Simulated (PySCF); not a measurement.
# What a change does: NMR shielding calculation on C4H6FNO

System: C4H6FNO, SMILES O=C1NCC[C@@H]1F.
Method of run A: GIAO PBE0/pcSseg-1 NMR shielding, non-relativistic, gas phase (PySCF 2.14.0).

The geometry comes from this level: GFN2-xTB, MD frame at 250 fs, 300 K. Text and figures count atoms from 1; the logs count them from 0 in places.

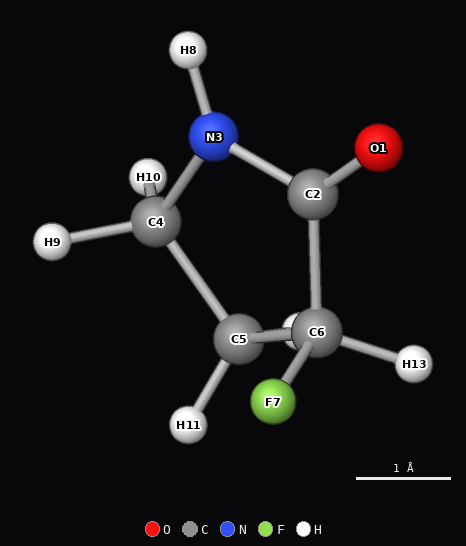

**Figure 1.** The input geometry (ball-and-stick view, seen at a tilt; atoms are numbered from 1 in the order of the input). Bond lengths as drawn: C–C 1.50 to 1.55 Å, C–F 1.37 Å, C–H 1.08 to 1.15 Å, C–N 1.37 to 1.48 Å, C–O 1.17 Å and H–N 0.98 Å.

### Input, run A
```
{"job": {"kind": "nmr", "xc": "PBE0", "basis": "pcSseg-1", "pop": false}, "charge": 0, "multiplicity": 1}
O      0.245400     2.347100     0.360700
C     -0.079900     1.225800     0.296900
N     -1.322800     0.754200     0.622400
C     -1.387400    -0.698200     0.361600
C     -0.066100    -1.110900    -0.334500
C      0.849700     0.036200    -0.041700
F      1.671500    -0.149000     1.040200
H     -2.075400     1.305000     0.923000
H     -1.652800    -1.323200     1.293400
H     -2.239300    -0.946400    -0.282000
H      0.286000    -2.101700    -0.075600
H     -0.216900    -1.160600    -1.414900
H      1.503700     0.261600    -0.910700
```

The first line tells a small driver script what to run in PySCF; the rest is the geometry in Å.

Command:
```bash
OMP_NUM_THREADS=1 python <driver script> task.json out
```

Hardware: 1 CPU thread, shared host.

### Output (run A)
```
coarse grid: 11304 points
cycle   1  E = -385.1791487984  dE =  1.242e+00  |g| = 9.133e-01  |ddm| = 3.210e+00
cycle   2  E = -384.7122571658  dE =  4.669e-01  |g| = 1.820e+00  |ddm| = 2.297e+00
cycle   3  E = -385.3277093857  dE = -6.155e-01  |g| = 2.007e-01  |ddm| = 1.721e+00
cycle   4  E = -385.3343908599  dE = -6.681e-03  |g| = 8.996e-02  |ddm| = 1.972e-01
cycle   5  E = -385.3357284712  dE = -1.338e-03  |g| = 2.112e-02  |ddm| = 6.619e-02
cycle   6  E = -385.3358234169  dE = -9.495e-05  |g| = 5.745e-03  |ddm| = 2.056e-02
cycle   7  E = -385.3358299563  dE = -6.539e-06  |g| = 1.129e-03  |ddm| = 4.299e-03
final grid: 110872 points
cycle   8  E = -385.3932636082  dE = -1.397e-05  |g| = 1.356e-02  |ddm| = 2.387e-02
cycle   9  E = -385.3931683316  dE =  9.528e-05  |g| = 2.637e-02  |ddm| = 2.788e-02
cycle  10  E = -385.3932986274  dE = -1.303e-04  |g| = 1.845e-03  |ddm| = 1.925e-02
cycle  11  E = -385.3932993597  dE = -7.322e-07  |g| = 2.831e-04  |ddm| = 1.466e-03
cycle  12  E = -385.3932993702  dE = -1.049e-08  |g| = 1.387e-04  |ddm| = 2.851e-04
cycle  13  E = -385.3932993733  dE = -3.110e-09  |g| = 2.587e-05  |ddm| = 1.011e-04
cycle  14  E = -385.3932993734  dE = -1.263e-10  |g| = 6.266e-06  |ddm| = 2.629e-05
converged SCF energy = -385.3932993734

GIAO shielding tensors (ppm)
atom      isotropic    diamagn.    paramagn.     s11        s22        s33       span
  0 O      -65.325     397.540    -462.865   -336.877   -201.459    342.359    679.236
  1 C       18.433     245.194    -226.761    -72.034     59.681     67.651    139.685
  2 N      148.227     328.868    -180.641     44.319    156.963    243.399    199.080
  3 C      139.403     240.684    -101.281    113.207    131.960    173.040     59.833
  4 C      157.922     249.330     -91.408    143.938    154.805    175.024     31.087
  5 C       96.952     242.328    -145.376     67.416     94.566    128.874     61.458
  6 F      385.757     471.633     -85.876    343.975    387.860    425.434     81.459
  7 H       27.886      32.884      -4.997     23.330     24.634     35.694     12.363
  8 H       26.957      26.345       0.611     22.683     25.062     33.126     10.443
  9 H       28.151      28.038       0.113     23.912     26.546     33.994     10.082
 10 H       29.364      28.876       0.489     26.282     26.796     35.015      8.733
 11 H       29.527      30.038      -0.511     24.972     27.774     35.834     10.862
 12 H       26.643      28.735      -2.092     22.544     26.976     30.408      7.864
```

For run B the input was changed thus:
```diff
-O      0.245400     2.347100     0.360700
-C     -0.079900     1.225800     0.296900
-N     -1.322800     0.754200     0.622400
-C     -1.387400    -0.698200     0.361600
-C     -0.066100    -1.110900    -0.334500
-C      0.849700     0.036200    -0.041700
-F      1.671500    -0.149000     1.040200
-H     -2.075400     1.305000     0.923000
-H     -1.652800    -1.323200     1.293400
-H     -2.239300    -0.946400    -0.282000
-H      0.286000    -2.101700    -0.075600
-H     -0.216900    -1.160600    -1.414900
-H      1.503700     0.261600    -0.910700
+O      0.208300     2.126700     0.708700
+C     -0.238400     1.032600     0.651100
+N     -1.252100     0.492800     1.421300
+C     -1.571100    -0.929000     1.097700
+C     -0.713100    -1.220500    -0.194300
+C      0.383700    -0.106500    -0.105300
+F      1.312900    -0.437600     0.895000
+H     -1.701600     1.002900     2.168900
+H     -1.189400    -1.606800     1.883800
+H     -2.656100    -1.072300     0.924600
+H     -0.208100    -2.203900    -0.168300
+H     -1.292800    -1.109600    -1.050100
+H      0.861500     0.216400    -1.006500
```

What does this change do to the results?

With the same method and basis, run B lies 1.1 kcal/mol higher. The HOMO goes from −7.41 to −7.34 eV. The LUMO goes from 0.37 to 0.51 eV. The dipole moment goes from 4.67 to 4.50 D. Of all shieldings, the largest change is that of F7, by −18.6 ppm. The number of SCF iterations is the same.

### Output (run B)
```
coarse grid: 11304 points
cycle   1  E = -385.1785202020  dE =  1.131e+00  |g| = 9.047e-01  |ddm| = 3.193e+00
cycle   2  E = -384.7029129689  dE =  4.756e-01  |g| = 1.825e+00  |ddm| = 2.282e+00
cycle   3  E = -385.3246937072  dE = -6.218e-01  |g| = 2.066e-01  |ddm| = 1.723e+00
cycle   4  E = -385.3315837965  dE = -6.890e-03  |g| = 9.486e-02  |ddm| = 1.975e-01
cycle   5  E = -385.3330496347  dE = -1.466e-03  |g| = 2.160e-02  |ddm| = 6.748e-02
cycle   6  E = -385.3331503800  dE = -1.007e-04  |g| = 5.550e-03  |ddm| = 2.113e-02
cycle   7  E = -385.3331564676  dE = -6.088e-06  |g| = 1.119e-03  |ddm| = 4.243e-03
final grid: 110872 points
cycle   8  E = -385.3915381093  dE = -1.794e-05  |g| = 1.341e-02  |ddm| = 2.677e-02
cycle   9  E = -385.3914444270  dE =  9.368e-05  |g| = 2.612e-02  |ddm| = 2.775e-02
cycle  10  E = -385.3915724367  dE = -1.280e-04  |g| = 1.982e-03  |ddm| = 1.920e-02
cycle  11  E = -385.3915732744  dE = -8.377e-07  |g| = 3.460e-04  |ddm| = 1.576e-03
cycle  12  E = -385.3915732915  dE = -1.716e-08  |g| = 1.520e-04  |ddm| = 3.619e-04
cycle  13  E = -385.3915732952  dE = -3.661e-09  |g| = 3.078e-05  |ddm| = 1.055e-04
cycle  14  E = -385.3915732954  dE = -1.703e-10  |g| = 8.162e-06  |ddm| = 3.101e-05
converged SCF energy = -385.3915732954

GIAO shielding tensors (ppm)
atom      isotropic    diamagn.    paramagn.     s11        s22        s33       span
  0 O      -51.957     399.084    -451.042   -321.374   -185.117    350.619    671.993
  1 C       15.689     247.753    -232.064    -74.621     53.367     68.322    142.943
  2 N      142.244     328.415    -186.171     45.344    143.124    238.264    192.920
  3 C      137.928     243.874    -105.946    113.748    129.066    170.970     57.221
  4 C      152.657     249.197     -96.540    139.863    150.731    167.377     27.514
  5 C       92.962     244.886    -151.924     59.794     95.845    123.246     63.452
  6 F      367.122     474.751    -107.629    319.688    383.584    398.095     78.407
  7 H       27.392      31.145      -3.753     22.517     24.467     35.191     12.675
  8 H       27.321      27.592      -0.271     23.461     25.447     33.054      9.593
  9 H       27.712      27.002       0.710     23.246     26.069     33.821     10.574
 10 H       28.976      28.903       0.073     25.893     26.282     34.751      8.857
 11 H       30.651      31.445      -0.793     26.299     28.876     36.779     10.479
 12 H       27.464      30.634      -3.170     24.243     27.078     31.069      6.826
```

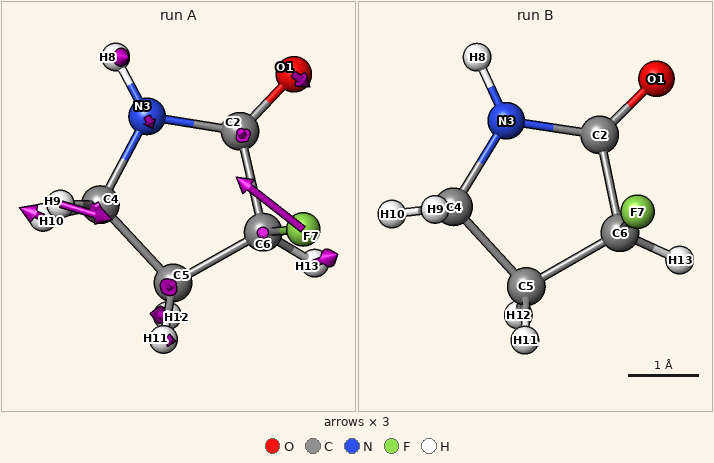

**Figure 2.** The two input geometries at one scale (ball-and-stick view, seen at a tilt). The pink arrows on the first give the shifts of the atoms after the best rigid fit, magnified 3 times. F7 moves most after the best rigid fit: 0.42 Å. By element the largest moves are F 0.42 Å, H 0.28 Å, C 0.14 Å, O 0.11 Å, N 0.07 Å. Among the contacts that change: C5–C6 1.497 → 1.566 Å, C5–H12 1.092 → 1.040 Å, C4–H9 1.153 → 1.106 Å, C2–C6 1.547 → 1.502 Å.

### The two runs side by side

```tsv
quantity	run A	run B
outcome	converged	converged
total energy (hartree)	−385.393299	−385.391573
HOMO (eV)	−7.41	−7.34
LUMO (eV)	0.37	0.51
dipole moment (D)	4.67	4.50
shielding of O1 (ppm)	−65.3	−52.0
shielding of C2 (ppm)	18.4	15.7
shielding of N3 (ppm)	148.2	142.2
shielding of C4 (ppm)	139.4	137.9
shielding of C5 (ppm)	157.9	152.7
shielding of C6 (ppm)	97.0	93.0
shielding of F7 (ppm)	385.8	367.1
SCF iterations	14	14
basis functions	149	149
wall time (shared host)	9.9 s	9.7 s
```

Hardware used for the timed runs behind this: one thread of Intel Xeon 6975P-C. The machines were shared with other jobs.
